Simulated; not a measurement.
# SnPbSe2: levels at named points, part 2 of 4

Aim: the gap, band edges and levels at named points of SnPbSe2.

DFT PBE+D3(BJ), scalar-relativistic, plane waves, PAW. Earlier steps stand in the parts before.

## (3) Full relaxation

input.yaml

```yaml
crystal:
  lattice:
    - [11.94195551, 0.0, 0.0]
    - [0.0, 8.4488286, 0.0]
    - [0.0, 0.0, 4.81274186]
  atoms:
    - { symbol: Pb, position: [0.61878685, 0.375, 0.3765543] }
    - { symbol: Pb, position: [0.61878685, 0.875, 0.3765543] }
    - { symbol: Pb, position: [0.88121315, 0.125, 0.8765543] }
    - { symbol: Sn, position: [0.88121315, 0.625, 0.8765543] }
    - { symbol: Pb, position: [0.38121315, 0.125, 0.6234457] }
    - { symbol: Sn, position: [0.38121315, 0.625, 0.6234457] }
    - { symbol: Sn, position: [0.11878685, 0.375, 0.1234457] }
    - { symbol: Sn, position: [0.11878685, 0.875, 0.1234457] }
    - { symbol: Se, position: [0.14855303, 0.125, 0.5091818] }
    - { symbol: Se, position: [0.14855303, 0.625, 0.5091818] }
    - { symbol: Se, position: [0.64855303, 0.125, 0.9908182] }
    - { symbol: Se, position: [0.64855303, 0.625, 0.9908182] }
    - { symbol: Se, position: [0.35144697, 0.375, 0.0091818] }
    - { symbol: Se, position: [0.35144697, 0.875, 0.0091818] }
    - { symbol: Se, position: [0.85144697, 0.375, 0.4908182] }
    - { symbol: Se, position: [0.85144697, 0.875, 0.4908182] }
basis:
  ecutwfc: 420
kpoints:
  mp_grid: { grid: [4, 4, 6] }
hamiltonian:
  xc: pbe
  dispersion: d3bj
scf:
  occupations: { method: gaussian, width: 0.02 }
output:
  forces: true
  stress: true
  eigenvalues: true
relax:
  adjacent_minimum: "off"
  f_tol: 0.005
  max_steps: 80
  cell: { stress_tol: 0.05 }
```

Launch:

```console
dft run input.yaml --threads 4 --pin off --max-ram 10240MiB --backend cpu --events-out ev --progress --plain --runs-dir out
```

The program printed:

```text
Warning: RAYON_NUM_THREADS=4 ignored (pool sized by the plan → 4); use --threads N
Engine: dft, x86_64-unknown-linux-gnu
Pseudopotentials: kind: paw
Pseudopotential: Pb, paw, valence charge 14, recommended cutoff 420 eV (normal), Pb.paw
Pseudopotential: Sn, paw, valence charge 14, recommended cutoff 420 eV (normal), Sn.paw
Pseudopotential: Se, paw, valence charge 16, recommended cutoff 420 eV (normal), Se.paw
Functional definition: PBE
  parameter kappa = 0.804
  parameter beta = 0.06672455060314922
  exchange = pbe_x(kappa = kappa, mu = beta*pi^2/3)
  correlation = pbe_c(beta = beta)
Crystal: 16 atoms, lattice volume = 485.584 Å³
Basis set: ecut = 420 eV, 9467 PW (Γ), exchange–correlation on 160×120×72 points (8 copies of the dense FFT grid, shifted against one another)
Bands: 144, of which v1, the nominal top of the filled ones, is band 120 counted from 1 (119 counted from 0)
Symmetry: 2 space group operations
Space group: Pm (ITA 6), of the structure as read, at distance tolerance 7.9e-5 Å
k-points: 42 of 96 (time reversal used)
Non-local potential: Pb, projectors of the file, l = 0: 2, l = 1: 2, l = 2: 2, l = 3: 2
Non-local potential: Sn, projectors of the file, l = 0: 2, l = 1: 2, l = 2: 2, l = 3: 2
Non-local potential: Se, projectors of the file, l = 0: 2, l = 1: 2, l = 2: 3, l = 3: 1
PAW form: soft (Blöchl's): semilocal exchange-correlation on the pseudo side does not see the compensation charge
PAW one-centre angular grid: Pb, 590 points (default); XC on 64 Gauss nodes
PAW one-centre angular grid: Sn, 590 points (default); XC on 64 Gauss nodes
PAW one-centre angular grid: Se, 590 points (default); XC on 64 Gauss nodes
Initial density: superposition of atomic densities (neutral atoms: chi_scale 0, normalization atom), corrected by the library's trained network
Initial wavefunctions: pseudopotential atomic-orbital guess
Functional: x = pbe(κ = 0.804, μ = 0.2195149727645171), c = pbe(β = 0.06672455060314922)
SCF iter   1: F=—  HF=-115487.902717 eV  |F-HF|=—  |Δ(HF+E_count)|=         —  Δρ=1.26e-3  dr2=1.72e-2  ethr=1.77e-3  ⟨swp⟩=6.2  Hψ=22626  notcnv=0  defer=126
preconditioner: auto → Resta (q_TF=auto, 2.426 Å⁻¹)  ε∞=2.9  [insulator: Δε(μ)=0.896 eV  Ē_g=15.402 eV  σ=0.020 eV  W_gap=1.00  n_scr=108 (ndim 8)  ℏωp=21.3 eV  f_vac=0.012  D(μ)=0.00/eV (n_scr^D=0)  ε∞_Penn≈2.9]
SCF iter   2: F=—  HF=-115487.894368 eV  |F-HF|=—  |Δ(HF+E_count)|=   8.35e-3  Δρ=6.18e-4  dr2=1.88e-3  ethr=7.18e-6  ⟨swp⟩=2.1  Hψ=10573  notcnv=0  defer=771
SCF iter   3: F=—  HF=-115487.894832 eV  |F-HF|=—  |Δ(HF+E_count)|=   4.64e-4  Δρ=3.20e-4  dr2=5.07e-4  ethr=7.85e-7  ⟨swp⟩=2.5  Hψ=10175  notcnv=0  defer=771
SCF iter   4: F=—  HF=-115487.895236 eV  |F-HF|=—  |Δ(HF+E_count)|=   4.04e-4  Δρ=1.07e-4  dr2=1.73e-4  ethr=2.11e-7  ⟨swp⟩=2.0  Hψ=8246  notcnv=0  defer=771
SCF iter   5: F=—  HF=-115487.895246 eV  |F-HF|=—  |Δ(HF+E_count)|=   9.60e-6  Δρ=4.29e-5  dr2=1.94e-5  ethr=7.22e-8  ⟨swp⟩=2.0  Hψ=6286  notcnv=0  defer=771
SCF iter   6: F=—  HF=-115487.895194 eV  |F-HF|=—  |Δ(HF+E_count)|=   5.17e-5  Δρ=1.62e-5  dr2=2.55e-6  ethr=8.07e-9  ⟨swp⟩=2.7  Hψ=9277  notcnv=0  defer=771
SCF iter   7: F=—  HF=-115487.895195 eV  |F-HF|=—  |Δ(HF+E_count)|=   6.02e-7  Δρ=6.90e-6  dr2=2.33e-7  ethr=1.06e-9  ⟨swp⟩=2.0  Hψ=10317  notcnv=0  defer=771
SCF iter   8: F=-115487.895195 eV  HF=-115487.895195 eV  |F-HF|=1.61e-8  |Δ(HF+E_count)|=   3.43e-7  Δρ=2.23e-6  dr2=4.53e-8  ethr=4.17e-11  ⟨swp⟩=10.1  Hψ=28844  notcnv=0
WARN: dispersion: an atom stands within reach of a switch of its C6 between two reference coordination numbers of its element: through that C6 alone, e_disp changes by 0.025 eV or more while the distances to its neighbours run over a stretch of 0.05 Å that contains this geometry (sites counted from 0 in the run's list of atoms or, in a supercell that it derives, in that cell's: here a list of 16) — site 3 (Sn): coordination number 3.435 (about 3.18 to 3.69 with every neighbour 0.05 Å farther or nearer), switch near 3.419 between the references 3.912 (weight 0.53) and 2.926 (weight 0.47), e_disp changing by some 0.03 eV; site 5 (Sn): coordination number 3.492 (about 3.23 to 3.75 with every neighbour 0.05 Å farther or nearer), switch near 3.419 between the references 3.912 (weight 0.64) and 2.926 (weight 0.36), e_disp changing by some 0.03 eV; site 6 (Sn): coordination number 3.448 (about 3.19 to 3.70 with every neighbour 0.05 Å farther or nearer), switch near 3.419 between the references 3.912 (weight 0.56) and 2.926 (weight 0.44), e_disp changing by some 0.03 eV; site 7 (Sn): coordination number 3.448 (about 3.19 to 3.70 with every neighbour 0.05 Å farther or nearer), switch near 3.419 between the references 3.912 (weight 0.56) and 2.926 (weight 0.44), e_disp changing by some 0.03 eV; some 0.13 eV in sum. This is how the published method behaves, and the energy and the forces stay consistent. Where you compare this geometry's total energy with another's, compare their components.e_disp too, and, where the geometries are yours to choose, keep both on one side of the switch, which a site's coordination number tells: a relaxation that ends in reach of it can search the other side under relax.adjacent_minimum: search, except where no move that the cell, the constraints and the symmetry allow carries the atom there
SCF 1 converged in 8 iterations: F = -115487.895195 eV  dr2 = 4.53e-8
relax step   1: F+E_penalty+E_count = -115487.89519508 eV  Δ(F+E_penalty+E_count) = +0.000e0 eV  max|allowed force component| = 3.754e-1 eV/Å  Δτ_max = 0.0000 Å  P = -0.810 GPa  Ω = 485.584 Å³  (8 SCF iters, dr2 threshold 1.00e-7 eV, accepted)
[... from here on, the SCF cycles and remarks between the steps are left out ...]
relax step   2: F+E_penalty+E_count = -115488.25306272 eV  Δ(F+E_penalty+E_count) = -3.579e-1 eV  max|allowed force component| = 2.062e-1 eV/Å  Δτ_max = 0.1944 Å  P = -0.311 GPa  Ω = 462.643 Å³  energy of the carried Pulay correction = +2.801e-3 eV  (7 SCF iters, dr2 threshold 1.60e-6 eV, accepted)
relax step   3: F+E_penalty+E_count = -115488.36777713 eV  Δ(F+E_penalty+E_count) = -1.147e-1 eV  max|allowed force component| = 3.320e-1 eV/Å  Δτ_max = 0.1103 Å  P = +1.211 GPa  Ω = 433.425 Å³  energy of the carried Pulay correction = +6.634e-3 eV  (6 SCF iters, dr2 threshold 1.60e-6 eV, accepted)
relax step   4: F+E_penalty+E_count = -115488.44279444 eV  Δ(F+E_penalty+E_count) = -7.502e-2 eV  max|allowed force component| = 1.713e-1 eV/Å  Δτ_max = 0.0471 Å  P = -0.097 GPa  Ω = 441.307 Å³  energy of the carried Pulay correction = +5.569e-3 eV  (6 SCF iters, dr2 threshold 1.60e-6 eV, accepted)
relax step   5: F+E_penalty+E_count = -115488.46016545 eV  Δ(F+E_penalty+E_count) = -1.737e-2 eV  max|allowed force component| = 1.209e-1 eV/Å  Δτ_max = 0.2000 Å  P = +0.139 GPa  Ω = 437.206 Å³  energy of the carried Pulay correction = +6.120e-3 eV  (6 SCF iters, dr2 threshold 1.60e-6 eV, accepted)
relax step   6: F+E_penalty+E_count = -115488.48221457 eV  Δ(F+E_penalty+E_count) = -2.205e-2 eV  max|allowed force component| = 4.650e-2 eV/Å  Δτ_max = 0.0805 Å  P = -0.030 GPa  Ω = 438.292 Å³  energy of the carried Pulay correction = +5.973e-3 eV  (6 SCF iters, dr2 threshold 9.14e-7 eV, accepted)
relax step   7: F+E_penalty+E_count = -115488.47900655 eV  Δ(F+E_penalty+E_count) = +3.208e-3 eV  max|allowed force component| = 7.249e-2 eV/Å  Δτ_max = 0.1198 Å  P = +0.059 GPa  Ω = 436.405 Å³  energy of the carried Pulay correction = +6.228e-3 eV  (7 SCF iters, dr2 threshold 1.35e-7 eV, rejected (line search))
relax step   8: F+E_penalty+E_count = -115488.48838128 eV  Δ(F+E_penalty+E_count) = -6.167e-3 eV  max|allowed force component| = 1.006e-2 eV/Å  Δτ_max = 0.0578 Å  P = +0.007 GPa  Ω = 437.452 Å³  energy of the carried Pulay correction = +6.087e-3 eV  (9 SCF iters, accepted)
relax step   9: F+E_penalty+E_count = -115488.48900442 eV  Δ(F+E_penalty+E_count) = -6.231e-4 eV  max|allowed force component| = 7.734e-3 eV/Å  Δτ_max = 0.0245 Å  P = +0.010 GPa  Ω = 436.893 Å³  energy of the carried Pulay correction = +6.162e-3 eV  (7 SCF iters, dr2 threshold 6.32e-9 eV, accepted)
relax step  10: F+E_penalty+E_count = -115488.48917566 eV  Δ(F+E_penalty+E_count) = -1.712e-4 eV  max|allowed force component| = 6.152e-3 eV/Å  Δτ_max = 0.0149 Å  P = +0.003 GPa  Ω = 436.845 Å³  energy of the carried Pulay correction = +6.169e-3 eV  (7 SCF iters, dr2 threshold 3.74e-9 eV, accepted)
relax step  11: F+E_penalty+E_count = -115488.48920559 eV  Δ(F+E_penalty+E_count) = -2.994e-5 eV  max|allowed force component| = 5.298e-3 eV/Å  Δτ_max = 0.0064 Å  P = -0.007 GPa  Ω = 436.899 Å³  energy of the carried Pulay correction = +6.161e-3 eV  (6 SCF iters, dr2 threshold 2.37e-9 eV, accepted)
relax step  12: F+E_penalty+E_count = -115488.48922639 eV  Δ(F+E_penalty+E_count) = -2.079e-5 eV  max|allowed force component| = 1.349e-3 eV/Å  Δτ_max = 0.0014 Å  P = -0.001 GPa  Ω = 436.841 Å³  energy of the carried Pulay correction = +6.169e-3 eV  (6 SCF iters, dr2 threshold 1.75e-9 eV, accepted)
relax step  13: F+E_penalty+E_count = -115488.48488900 eV  Δ(F+E_penalty+E_count) = +4.337e-3 eV  max|allowed force component| = 1.223e-3 eV/Å  Δτ_max = 0.0000 Å  P = -0.006 GPa  Ω = 436.841 Å³  stress off target by 1.27e-2 GPa  SCF on the basis re-selected at this cell (its energy is not comparable with the rows above)  (6 SCF iters)
basis re-selected at this cell: Δ(F+E_penalty+E_count) = +4.337e-3 eV, ΔP = -0.005 GPa vs the last step (what re-selecting the basis moved, of the pressure what is left beyond the Pulay correction that the steps carried, after the strain that the cell walked since its last selection, with what the two solves' SCF thresholds leave and, on support functions, any second-order correction that the steps lacked; it is no measure of the basis error at this ecutwfc). The dense FFT grid was sized anew with the basis: this SCF ran on 80×60×30 points, the steps before it on 80×60×36, so part of this shift can come from that change (see relax.cell in the input reference). This SCF's stress stands 1.27e-2 GPa from its target on what of the cell is left free (relax.cell.stress_tol is 5.00e-2 GPa) and its largest allowed force component is 1.22e-3 eV/Å (relax.f_tol is 5.00e-3 eV/Å): within both
dispersion: the relaxed geometry stands within reach of a switch of an atom's C6, across which e_disp changes (each atom's share, over what another start of this relaxation can change, counted as every distance, since the cell relaxes too: site 3 (Sn), some 0.03 eV, crossed with farther neighbours; site 5 (Sn), some 0.03 eV, crossed with farther neighbours; site 6 (Sn), some 0.03 eV, crossed with farther neighbours; site 7 (Sn), some 0.03 eV, crossed with farther neighbours; some 0.11 eV in sum): a start on the other side of the switch can end at another minimum, lower or higher, and the walk did not compare the two: the deck asks for no search across the switch (relax.adjacent_minimum is not search) (hamiltonian.dispersion, Limitations)
SCF converged after 6 iterations
Free energy (F): -115488.484889 eV
Harris-Foulkes:  -115488.484889 eV  (|F-HF|=0.00e0)
Internal energy: -115488.484889 eV  (E = F + TS)
E sigma→0 (E₀):  -115488.484889 eV
Fermi energy:    9.306763 eV
--- Per-component energies (eV) ---
  E_band       = -3539.752698
  E_kinetic    = 2842.963966
  E_local      = -27178.538872  (includes V_loc(G=0)·N_el)
  E_nonlocal   = -3497.485731
  E_hartree    = 13489.019094
  E_xc         = -3252.889385
  E_vxc        = -1705.192838  (∫ρ·V_xc dr)
  E_paw        = -73440.744665  (= ΣΔE_a)
  E_vpaw       = -979.533066  (= ΣTr[D̂ρ^β])
  E_aug_tail   = -0.004506  (compensation charges beyond the density's cutoff)
  E_ewald      = -24444.865358
  E_disp       = -5.939433  (pairwise vdW)
  E_smearing   = -0.000000  (= −TS)
  E_closure    = 0.000000  (closes the sum)
  Σ components = -115488.484889   (vs F -115488.484889, Δ=0.00e0)
--- Forces (eV/Å), atoms counted from 1 ---
  atom   1  Pb    -0.00075024    -0.00122282     0.00033626
  atom   2  Pb    -0.00075024     0.00122282     0.00033626
  atom   3  Pb    -0.00036427     0.00000000     0.00085843
  atom   4  Sn     0.00005308     0.00000000    -0.00067829
  atom   5  Pb     0.00073375    -0.00000000    -0.00044963
  atom   6  Sn     0.00000199    -0.00000000     0.00064826
  atom   7  Sn     0.00011409     0.00026307     0.00000328
  atom   8  Sn     0.00011409    -0.00026307     0.00000328
  atom   9  Se    -0.00010690     0.00000000     0.00039532
  atom  10  Se     0.00042298     0.00000000     0.00026046
  atom  11  Se     0.00085942    -0.00000000    -0.00025036
  atom  12  Se     0.00104354    -0.00000000     0.00000603
  atom  13  Se    -0.00060142    -0.00030858    -0.00027077
  atom  14  Se    -0.00060142     0.00030858    -0.00027077
  atom  15  Se    -0.00008397     0.00029855    -0.00046372
  atom  16  Se    -0.00008397    -0.00029855    -0.00046372
  max |Σ_I F_I| component: 5.21e-7 eV/Å
--- Stress (GPa, compression-positive) ---
       -0.004569      -0.000000       0.000091
       -0.000000      -0.000907      -0.000000
        0.000091      -0.000000      -0.012730
  P = ⅓ Tr σ = -0.0061 GPa (-0.061 kbar)
--- Band table (eV; the first three rows and the last of 42) ---
  k-point 0: bands = ["-38.2697", "-38.2688", "-38.2519", "-38.2510", "-38.2444", "-38.1990", "-38.1989", "-38.1960", "-38.1959", "-38.1877", "-38.1877", "-38.1783", "-38.1782", "-38.1759", "-38.1758", "-38.1561", "-38.1555", "-38.1398", "-38.1320", "-38.1295", "-38.0294", "-38.0257", "-38.0246", "-38.0155", "-38.0138", "-38.0004", "-38.0004", "-37.9961", "-37.9961", "-37.9945", "-37.9945", "-37.9863", "-37.9863", "-37.9846", "-37.9846", "-37.9368", "-37.9346", "-37.9326", "-37.9312", "-37.9301", "-12.2517", "-12.2467", "-12.2357", "-12.2309", "-12.2270", "-12.2241", "-12.2200", "-12.2146", "-12.2121", "-12.2091", "-12.1995", "-12.1985", "-12.1940", "-12.1865", "-12.1844", "-12.1099", "-12.1054", "-12.0913", "-12.0719", "-12.0650", "-7.7878", "-7.7572", "-7.7473", "-7.7357", "-7.7173", "-7.6935", "-7.6471", "-7.6408", "-7.6302", "-7.6244", "-7.6165", "-7.6082", "-7.6040", "-7.6016", "-7.5987", "-7.5931", "-7.5908", "-7.5806", "-7.5777", "-7.5756", "-4.5454", "-4.1554", "-3.5753", "-3.5510", "-3.5081", "-3.3421", "-3.3360", "-2.9523", "0.6461", "0.6891", "1.2574", "1.6331", "1.7987", "2.5938", "3.2481", "3.6953", "4.2646", "5.6817", "5.7453", "5.7817", "5.8976", "6.1834", "6.3201", "6.6170", "6.7548", "7.1482", "7.2294", "7.3912", "7.4418", "7.5102", "7.5113", "7.5688", "7.7390", "7.8142", "8.0923", "8.1784", "8.2538", "8.4389", "8.6673", "8.7187", "9.8389", "10.0705", "10.1531", "10.3188", "10.3670", "10.9276", "10.9476", "11.5980", "11.6214", "12.0515", "12.0635", "12.2592", "12.5395", "12.7960", "12.8520", "13.0910", "13.6962", "13.8359", "13.9368", "13.9989", "14.1002", "14.1290", "14.4265", "14.8471"]
[... 3 lines left out ...]
--- Relaxed structure (12 steps of the walk, 11 accepted, 1 SCFs on fresh bases) ---
  F+E_penalty+E_count = -115488.48488900 eV   max|allowed force component| = 1.223e-3 eV/Å   (the final SCF, on the basis selected at the relaxed cell)
  cell:  # Å, volume = 436.8409 Å³
    - [11.745202644963951, 0.0, -0.042800348030327395]
    - [0.0, 8.5810198487971, 0.0]
    - [-0.01724901976193388, 0.0, 4.33441162919623]
  atoms:
    - { symbol: Pb, position: [0.6231501751249912, 0.3779193091081392, 0.41916445737139235] }
    - { symbol: Pb, position: [0.6231501751249912, 0.872080690891861, 0.41916445737139235] }
    - { symbol: Pb, position: [0.8798922123087344, 0.12499999999999999, 0.9172064632797419] }
    - { symbol: Sn, position: [0.8808830849392777, 0.6249999999999999, 0.910156580683096] }
    - { symbol: Pb, position: [0.37514517730455094, 0.12499999999999999, 0.5880433493070998] }
    - { symbol: Sn, position: [0.37452218841129, 0.6249999999999999, 0.5967781760090553] }
    - { symbol: Sn, position: [0.12145173588063342, 0.3779684686053943, 0.09598664985575361] }
    - { symbol: Sn, position: [0.12145173588063342, 0.8720315313946055, 0.09598664985575361] }
    - { symbol: Se, position: [0.13354951881959226, 0.12499999999999999, 0.5237414604192069] }
    - { symbol: Se, position: [0.14252284565440348, 0.6249999999999999, 0.5297194611858577] }
    - { symbol: Se, position: [0.6356462075090296, 0.12499999999999999, 0.9542744527715629] }
    - { symbol: Se, position: [0.6469504116668072, 0.6249999999999999, 0.9516677773575712] }
    - { symbol: Se, position: [0.3560077883876118, 0.3806743587043797, 0.03667348117232472] }
    - { symbol: Se, position: [0.3560077883876118, 0.8693256412956204, 0.03667348117232472] }
    - { symbol: Se, position: [0.8648344772999209, 0.3809054109182211, 0.46238155109393236] }
    - { symbol: Se, position: [0.8648344772999209, 0.869094589081779, 0.46238155109393236] }
```

Wall time 36 min (4 threads of Intel Xeon at 2.50GHz (Skylake/Cascade Lake), shared host); peak memory 2.9 GiB.

The steps of the relaxation:

```
step  E - E(step 1) (eV/cell)  largest force component (eV/Å)  pressure (GPa)  volume (Å³)
   1                   0.0000                          0.3754           -0.81       485.58
   2                  -0.3579                          0.2062           -0.31       462.64
   3                  -0.4726                          0.3320            1.21       433.43
   4                  -0.5476                          0.1713           -0.10       441.31
   5                  -0.5650                          0.1209            0.14       437.21
   6                  -0.5870                          0.0465           -0.03       438.29
   7                  -0.5838                          0.0725            0.06       436.40
   8                  -0.5932                          0.0101            0.01       437.45
   9                  -0.5938                          0.0077            0.01       436.89
  10                  -0.5940                          0.0062            0.00       436.85
  11                  -0.5940                          0.0053           -0.01       436.90
  12                  -0.5940                          0.0013            0.00       436.84
  13                  -0.5897                          0.0012           -0.01       436.84
```

Step 1 is the start. Step 13 repeats the geometry before it on a plane-wave basis chosen anew for that cell, so its energy need not be comparable with the rows above. Step 7 was tried and not accepted.

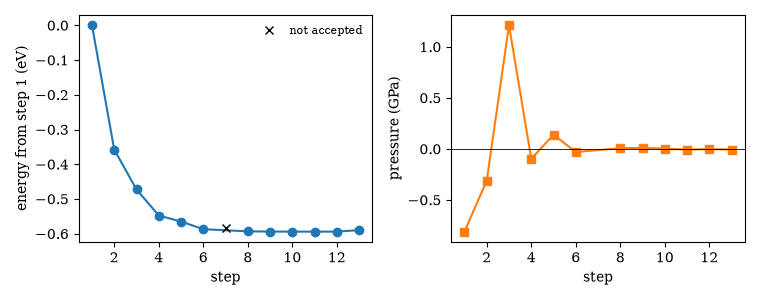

Energy and pressure along the relaxation.

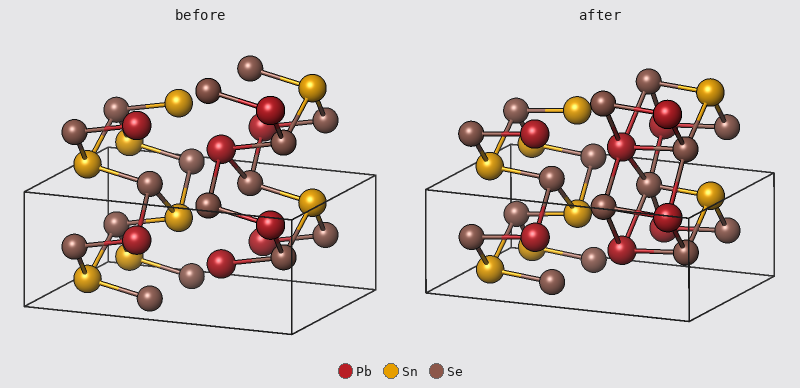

Before and after, at one scale.

|  | before | after | change |
| --- | --- | --- | --- |
| a (Å) | 11.942 | 11.745 | -1.6 % |
| b (Å) | 8.449 | 8.581 | +1.6 % |
| c (Å) | 4.813 | 4.334 | -9.9 % |
| β (°) | 90.00 | 90.44 | +0.5 % |
| volume (Å³/atom) | 30.35 | 27.30 | -10.0 % |
| shortest distance (Å) | 2.832 | 2.738 | -3.3 % |
| space group (0.01 Å) | Pm | Pm | same |

The run keeps the 2 symmetry operations of the start, so it could not have lowered the symmetry.

[end of part 2 of 4]
